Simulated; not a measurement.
# Angle-resolved view of PtSe2 on SnS2, part 4 of 4

Aim: the bands of PtSe2 on SnS2, sorted by sheet, and how their edges line up.

DFT, PBEsol, plane-wave PAW, default files, scalar-relativistic (the session's first sound run).

So far, work function, upper face (eV): step 2 (relaxing the atoms, PBEsol) 5.43; step 3 (effective bands, PBEsol) 5.43; step 4 (unfolding onto the lower sheet, PBEsol) 5.43; step 5 (with spin–orbit coupling, PBEsol spin-orbit) 5.34.

## 6. Density and potential on the grid

This step: DFT, PBEsol, plane-wave PAW, default files, scalar-relativistic.

The density, the localisation function and the potential are written on the grid, to look at the bonding.

File input.yaml:

```yaml
crystal:
  lattice:
    - [3.69992344, 0.0, 0.0]
    - [-1.84996172, 3.2042276911, 0.0]
    - [0.0, 0.0, 22.6030643076]
  atoms:
    - { symbol: Se, position: [0.6666666667, 0.3333333333, 0.6770458828] }
    - { symbol: Pt, position: [0.0, 0.0, 0.6194798981] }
    - { symbol: Se, position: [0.3333333333, 0.6666666667, 0.5632493893] }
    - { symbol: S, position: [0.6666666667, 0.3333333333, 0.4530669005] }
    - { symbol: Sn, position: [0.3333333333, 0.6666666667, 0.388506935] }
    - { symbol: S, position: [0.0, 0.0, 0.3246107683] }
kpoints:
  mp_grid: { grid: [12, 12, 1] }
scf:
  occupations: { method: fermi_dirac, width: 0.02 }
  n_extra_bands: 8
hamiltonian:
  xc: pbesol
  pseudopotentials: { kind: paw }
output:
  forces: true
  write_density: true
  write_potential: true
  elf: true
  volumetric_format: npy
efield:
  axis: 3
  dipole_correction: true
```

Run with:

```console
$ dft run input.yaml --threads 4 --pin off --max-ram 12288MiB --backend cpu --events-out ev --progress --plain --runs-dir out
```

Numbers of over 12 decimals in the logs are rounded to 6 here.

Log:

```text
[...]
Crystal: 6 atoms, lattice volume = 267.968 Å³
Basis set: ecut = 420 eV, 5235 PW (Γ), exchange–correlation on 50×50×320 points (8 copies of the dense FFT grid, shifted against one another)
Bands: 46, of which v1, the nominal top of the filled ones, is band 38 counted from 1 (37 counted from 0)
Symmetry: 6 space group operations
[...]
k-points: 19 of 144 (time reversal used)
[...]
SCF iter   1: F=—  HF=-30954.167077 eV  |F-HF|=—  |Δ(HF+E_count)|=         —  Δρ=3.72e-3  dr2=1.52e-1  ethr=1.77e-3  p=0.027 e·Å  D=1.86e-2 V/Å  ΔV_dip=-0.42 eV  dr2_dipole=4.20e-2  V_vac-E_F(+/−)=5.11/5.53 eV  ⟨swp⟩=10.0  Hψ=4025  notcnv=0  defer=1
[...]
SCF iter   9: F=-30954.128679 eV  HF=-30954.128679 eV  |F-HF|=8.68e-8  |Δ(HF+E_count)|=   1.56e-7  Δρ=4.01e-6  dr2=4.11e-8  ethr=1.32e-10  p=-0.004 e·Å  D=-2.52e-3 V/Å  ΔV_dip=0.06 eV  dr2_dipole=9.88e-11  V_vac-E_F(+/−)=5.43/5.37 eV  ⟨swp⟩=19.3  Hψ=7119  notcnv=0
SCF 1 converged in 9 iterations: F = -30954.128679 eV  dr2 = 4.11e-8
[...]
SCF converged after 9 iterations
Free energy (F): -30954.128679 eV
[...]
Internal energy: -30954.127123 eV  (E = F + TS)
E sigma→0 (E₀):  -30954.127901 eV
Entropy (-TS):   -0.001556 eV (-0.259 meV/atom)
Fermi energy:    1.979132 eV
Dipole field:    D = -0.002531 V/Å  (p = -0.003747 e·Å, saw-weighted, corrected)
Work function:   Φ+ = 5.4274 eV   Φ− = 5.3702 eV
[...]
--- Forces (eV/Å), atoms counted from 1 ---
  atom   1  Se     0.00000000    -0.00000000     0.09183676
  atom   2  Pt     0.00000000     0.00000000     0.06213260
  atom   3  Se     0.00000000     0.00000000     0.04262035
  atom   4  S      0.00000000    -0.00000000    -0.04035175
  atom   5  Sn     0.00000000     0.00000000    -0.08860475
  atom   6  S      0.00000000     0.00000000    -0.06767105
  max |Σ_I F_I| component: 3.78e-5 eV/Å
--- Band table (eV; the first three rows and the last of 19) ---
  k-point 0: bands = [... 34 lower, 0.4759, 1.3535, 1.5827, 1.5827, 3.1794, 4.0826, 4.6851, 4.6851, ... 4 higher]
  k-point 1: bands = [... 34 lower, 0.3550, 1.4003, 1.5898, 1.7427, 3.3392, 4.1872, 4.4824, 4.5623, ... 4 higher]
  k-point 2: bands = [... 34 lower, 0.3813, 1.4027, 1.5224, 1.9188, 3.1218, 3.6177, 4.3429, 5.0866, ... 4 higher]
  k-point 18: bands = [... 34 lower, -0.3004, 0.0316, 0.5820, 0.6919, 3.0057, 3.6832, 3.7784, 6.4465, ... 4 higher]
```

It took 8 s on 4 threads of Arm Neoverse V2, shared host; peak memory 0.55 GiB; 31 s of CPU time.

This step gave:

| Quantity | Value |
| --- | --- |
| free energy | -30954.1287 eV |
| energy at zero smearing | -30954.1279 eV |
| smearing term TS | 0.001556 eV |
| Fermi energy | 1.979 eV |
| work function, upper face | 5.427 eV |
| work function, lower face | 5.370 eV |

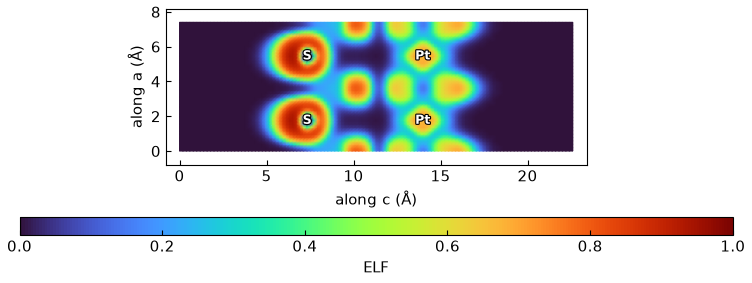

ELF in the ca plane at fractional y = 0.000, with atoms of Pt and S within 0.2 Å of it. It is the smooth field of the valence electrons, not physical close to the nuclei. The map starts off the cell's origin, so that atoms lie inside it.

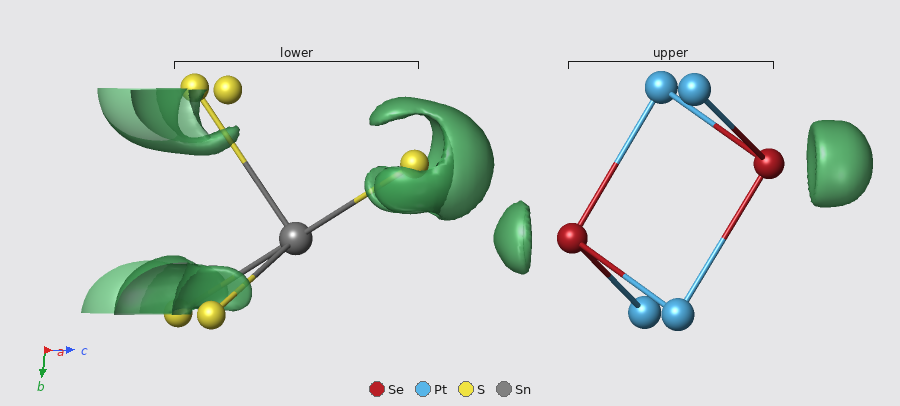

Surface of ELF = 0.85. Bonds to atoms that aren't drawn are left out.

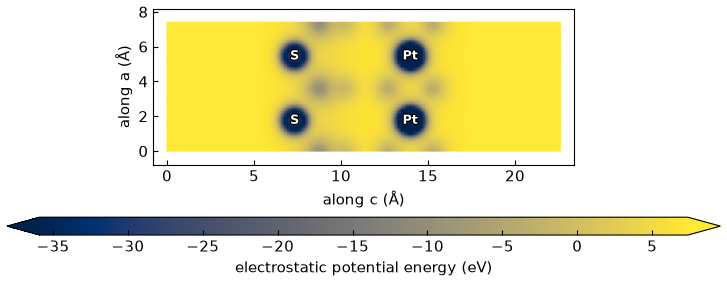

Electrostatic potential energy in the ca plane at fractional y = 0.000, with atoms of Pt and S within 0.2 Å of it. With pseudopotentials it is smooth inside the atoms' cores, unlike the true potential. The map starts off the cell's origin, so that atoms lie inside it.

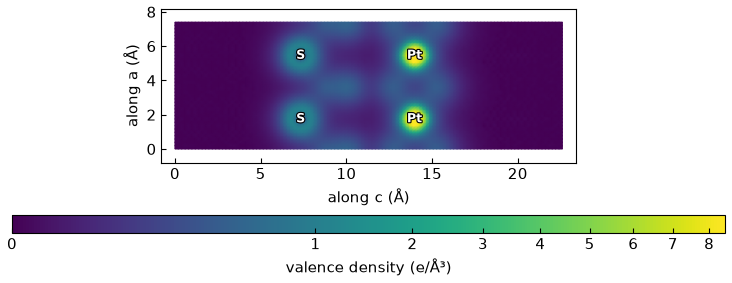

Valence density in the ca plane at fractional y = 0.000, with atoms of Pt and S within 0.2 Å of it. It is the smooth field of the valence electrons, not physical close to the nuclei. The map starts off the cell's origin, so that atoms lie inside it. The colour scale is stretched toward low values.

## 7. Results

| Property | Result |
| --- | --- |
| least gap of the main run, on its meshes and path | under 0.05 eV or none |
| work function, upper face | 5.43 eV |
| strongest listed peak within 13 eV of the zero, at 1486.7 eV | 2.7 eV binding, mostly Pt 5d |
| strongest listed peak within 13 eV of the zero, at 21.2 eV | 2.7 eV binding, mostly Pt 5d |
| Pt 5d centre of the filled part | -3.90 eV (8.7 states an atom) |

**Reading.** PtSe2 on SnS2 has no clear gap on its mesh. At 21.2 eV the valence spectrum has its highest listed peaks within 10.8 eV at 2.2 eV (mixed, Pt 5d leading), 2.7 eV (Pt 5d), 3.5 eV (Pt 5d), 4.0 eV (Pt 5d) and 5.3 eV (Pt 5d). At 1486.7 eV the valence spectrum has its highest listed peaks within 13 eV at 2.7 eV (Pt 5d), 3.5 eV (Pt 5d), 4.0 eV (Pt 5d), 5.3 eV (Pt 5d) and 12.8 eV (Se 4s), and the deeper Sn 4d line at 22.1 eV is higher still (without the spin–orbit splitting that a measurement shows). The shell named is the one with most of the intensity, cross sections included, not always the one with most states there. With unfolded onto the lower sheet's zone, the work function stays within 0.02 eV. With spin-orbit coupling on, the work function moves from 5.43 to 5.34 eV. The run has no spin polarisation and ends without a clear gap; magnetic or distorted states weren't searched for. The k-mesh shows a small opening between filled and empty bands, but along the path they come within 0.05 eV of each other or close in steeply between the sampled points, which is below what this mesh and smearing resolve, so no gap is quoted; energies count from the top of the filled bands on the mesh, a little under the Fermi level. Semilocal functionals put filled localised shells such as Sn 4d too near the top of the filled states. Small or evenly spaced maxima in the DOS and spectra can be ripples of the k-mesh or the slab's few quantum-well levels. Each sheet is strained by 0.65 % to share the cell, which shifts its band edges from those of the free sheet.

[Logs are printed without paths, hosts, clocks, repeated set-up lines and the standing remarks that a program may print on its own settings, such as how far it seeks lower states.]

[Hosts, paths, dates, database ids (printed as entryN), source tags and the programs' standing remarks are cut or masked in the printed files.]

[Maps of the electrostatic potential energy from the program leave out the sawtooth potential of an applied field or a dipole correction, so their vacuum need not be flat; work functions include it.]
